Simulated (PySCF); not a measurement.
## C₂H₉SbSi: geometry relaxation

- system: C₂H₉SbSi
- method: PBE0-D3(BJ)/def2-SVP geometry optimisation, gas phase (PySCF 2.14.0)

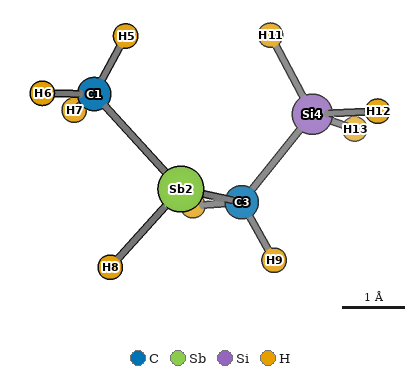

Fig. 1: The structure as given in the input (ball-and-stick view, seen at a tilt; atoms are numbered from 1 in the order of the input). Sticks mark near contacts. Bond lengths as drawn: C–H 1.07 to 1.08 Å, C–Sb 2.19 Å, C–Si 1.86 Å, H–Sb 1.74 Å and H–Si 1.45 to 1.51 Å.

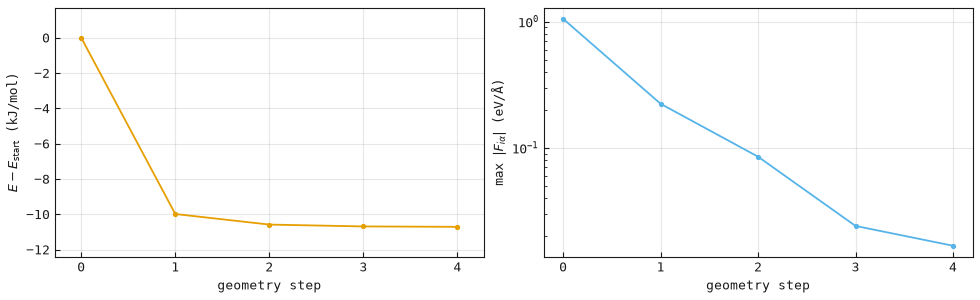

Fig. 2: Progress of the relaxation, step by step (steps are counted from 0).

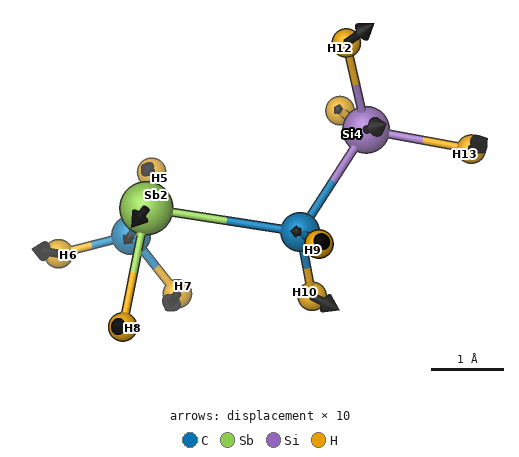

Fig. 3: The starting structure with the displacements as black arrows, magnified 10 times (ball-and-stick view, seen at a tilt). The two geometries are laid on each other by the best rigid fit. The largest move after the best rigid fit is that of H12, 0.055 Å. Largest moves by element: H 0.055 Å, Si 0.048 Å, Sb 0.038 Å, C 0.017 Å. Distances before and after: Si4–H11 1.447 → 1.497 Å, C1–H5 1.069 → 1.099 Å, C1–Sb2 2.194 → 2.172 Å, Sb2–H8 1.742 → 1.721 Å. Among the angles that change: H5–C1–H6 111.7° → 108.8°, C3–Si4–H13 109.1° → 111.6°, Si4–C3–H9 112.1° → 109.6°. The energy falls by 10.7 kJ/mol in 4 geometry steps. Largest force component: 1.1 eV/Å at the start, 0.017 eV/Å at the end. (Atoms are counted from 1 in the order of the input.)

The input that produced these results follows, with the program's output.

## The input
```
{"job": {"xc": "PBE0", "basis": "def2-SVP", "d3": "d3bj", "grid": 1, "maxiter": 30, "shake": 0.01, "kind": "geom"}, "charge": 0, "multiplicity": 1}
C      2.007290    -0.214180     0.573010
Sb     0.556910     1.415430     0.805350
C     -0.838340     0.602040    -0.668290
Si    -1.786440    -0.850710     0.002620
H      1.665550    -1.052200     1.141350
H      2.958170     0.134890     0.916740
H      2.065500    -0.473460    -0.475480
H      1.377530     2.373940    -0.395240
H     -1.485100     1.417120    -0.938800
H     -0.241300     0.312690    -1.523610
H     -0.933250    -1.947840     0.406940
H     -2.575260    -0.411110     1.185480
H     -2.765440    -1.323500    -1.040390
```

The first line tells a small driver script what to run in PySCF; the rest is the geometry in Å.

Launched with:
```bash
OMP_NUM_THREADS=1 python <driver script> task.json out
```

## Output
```
step   0  E = -610.98289546  max force = 0.020420
step   1  E = -610.98669784  max force = 0.004340
step   2  E = -610.98692586  max force = 0.001654
step   3  E = -610.98696589  max force = 0.000468
step   4  E = -610.98697444  max force = 0.000326
optimisation converged
```

## Trajectory as extended XYZ (Å, eV, eV/Å), 5 frames, from step=0 to step=4
```
13
Properties=species:S:1:pos:R:3:forces:R:3 step=0 energy=-16625.69142
C     2.0073   -0.2142    0.5730   -0.9274   0.9129  -0.4005
Sb    0.5569    1.4154    0.8054    0.4041   0.0758  -0.2071
C    -0.8383    0.6020   -0.6683    0.6535  -0.4106   0.8111
Si   -1.7864   -0.8507    0.0026   -1.0500   0.6538  -0.5327
H     1.6656   -1.0522    1.1414   -0.2137  -0.8752   0.6197
H     2.9582    0.1349    0.9167    0.9472   0.2266   0.4083
H     2.0655   -0.4735   -0.4755    0.0679  -0.1763  -0.5596
H     1.3775    2.3739   -0.3952   -0.1407  -0.0817   0.2098
H    -1.4851    1.4171   -0.9388   -0.6632   0.5899  -0.2933
H    -0.2413    0.3127   -1.5236    0.2771  -0.1180  -0.5817
H    -0.9333   -1.9478    0.4069    0.6136  -0.6863   0.2058
H    -2.5753   -0.4111    1.1855   -0.0739  -0.0044   0.1761
H    -2.7654   -1.3235   -1.0404    0.1056  -0.1065   0.1440
13
Properties=species:S:1:pos:R:3:forces:R:3 step=1 energy=-16625.79489
C     2.1383   -0.2154    0.5646    0.0517  -0.0363   0.0808
Sb    0.7125    1.4052    0.7893   -0.1400  -0.1149   0.1815
C    -0.6957    0.6108   -0.6871   -0.1044   0.2197  -0.1460
Si   -1.7372   -0.8173   -0.0724    0.1987  -0.2232   0.1503
H     1.7996   -1.0846    1.1524    0.0564   0.1064  -0.0699
H     3.1200    0.1174    0.9406   -0.0988  -0.0763  -0.0320
H     2.2261   -0.4971   -0.4936    0.0237  -0.0193   0.0118
H     1.5003    2.3859   -0.3655    0.0911   0.1088  -0.1449
H    -1.3601    1.4497   -0.9727    0.1119  -0.1168   0.0111
H    -0.1123    0.3228   -1.5775   -0.0622   0.0001   0.0253
H    -0.8394   -1.9428    0.3617   -0.0708   0.0658   0.0030
H    -2.5504   -0.3978    1.1109   -0.0192   0.0125  -0.0101
H    -2.6546   -1.3751   -1.1121   -0.0380   0.0735  -0.0610
13
Properties=species:S:1:pos:R:3:forces:R:3 step=2 energy=-16625.80109
C     2.1356   -0.2185    0.5671   -0.0161   0.0300  -0.0043
Sb    0.7069    1.4056    0.7908    0.0618   0.0370  -0.0659
C    -0.6992    0.6149   -0.6890   -0.0114   0.0652  -0.0303
Si   -1.7270   -0.8225   -0.0668    0.0474  -0.0851   0.0292
H     1.7950   -1.0850    1.1506   -0.0031   0.0016   0.0002
H     3.1144    0.1056    0.9481   -0.0048  -0.0104   0.0053
H     2.2309   -0.5026   -0.4897    0.0054  -0.0028  -0.0001
H     1.5059    2.3983   -0.3786   -0.0422  -0.0606   0.0719
H    -1.3633    1.4485   -0.9736    0.0046  -0.0241   0.0033
H    -0.1220    0.3271   -1.5817   -0.0086  -0.0116  -0.0024
H    -0.8379   -1.9493    0.3654   -0.0129   0.0232   0.0049
H    -2.5440   -0.4030    1.1143   -0.0082   0.0028  -0.0036
H    -2.6482   -1.3575   -1.1184   -0.0121   0.0348  -0.0081
13
Properties=species:S:1:pos:R:3:forces:R:3 step=3 energy=-16625.80218
C     2.1312   -0.2188    0.5670   -0.0105   0.0105  -0.0165
Sb    0.7079    1.4074    0.7877    0.0017   0.0060  -0.0081
C    -0.6992    0.6176   -0.6920    0.0216   0.0077   0.0096
Si   -1.7200   -0.8241   -0.0645   -0.0062  -0.0117  -0.0090
H     1.7849   -1.0838    1.1483   -0.0093  -0.0184   0.0087
H     3.1093    0.0993    0.9533    0.0151   0.0024   0.0113
H     2.2310   -0.5035   -0.4892    0.0028   0.0001  -0.0011
H     1.5082    2.3939   -0.3749    0.0027  -0.0013   0.0029
H    -1.3658    1.4479   -0.9755   -0.0241   0.0031   0.0008
H    -0.1260    0.3284   -1.5865    0.0058  -0.0074  -0.0061
H    -0.8321   -1.9500    0.3660    0.0061   0.0017   0.0023
H    -2.5366   -0.4046    1.1172   -0.0020  -0.0017  -0.0002
H    -2.6456   -1.3479   -1.1184   -0.0038   0.0091   0.0056
13
Properties=species:S:1:pos:R:3:forces:R:3 step=4 energy=-16625.80241
C     2.1281   -0.2208    0.5681   -0.0027  -0.0004  -0.0030
Sb    0.7091    1.4097    0.7848   -0.0047   0.0023   0.0019
C    -0.6995    0.6202   -0.6937    0.0168   0.0004   0.0067
Si   -1.7167   -0.8239   -0.0645   -0.0067   0.0046  -0.0072
H     1.7759   -1.0855    1.1474   -0.0041  -0.0049  -0.0005
H     3.1059    0.0931    0.9596    0.0025  -0.0001   0.0052
H     2.2319   -0.5053   -0.4878    0.0023   0.0013  -0.0003
H     1.5135    2.3941   -0.3758    0.0052   0.0009  -0.0069
H    -1.3697    1.4485   -0.9754   -0.0120  -0.0003   0.0014
H    -0.1281    0.3309   -1.5897    0.0015   0.0004  -0.0004
H    -0.8260   -1.9486    0.3624    0.0033  -0.0029  -0.0011
H    -2.5309   -0.4068    1.1197    0.0006  -0.0016   0.0013
H    -2.6463   -1.3440   -1.1165   -0.0020   0.0004   0.0029
```

## Summary

```tsv
quantity	value
outcome	converged
total energy	−610.986974 hartree
dipole moment	0.77 D
point group	C1
hardware	1 CPU thread, shared host
wall time	22 s
peak memory	0.51 GiB
```

Hardware used: one thread of Intel Xeon 6975P-C. The machine was shared with other jobs.
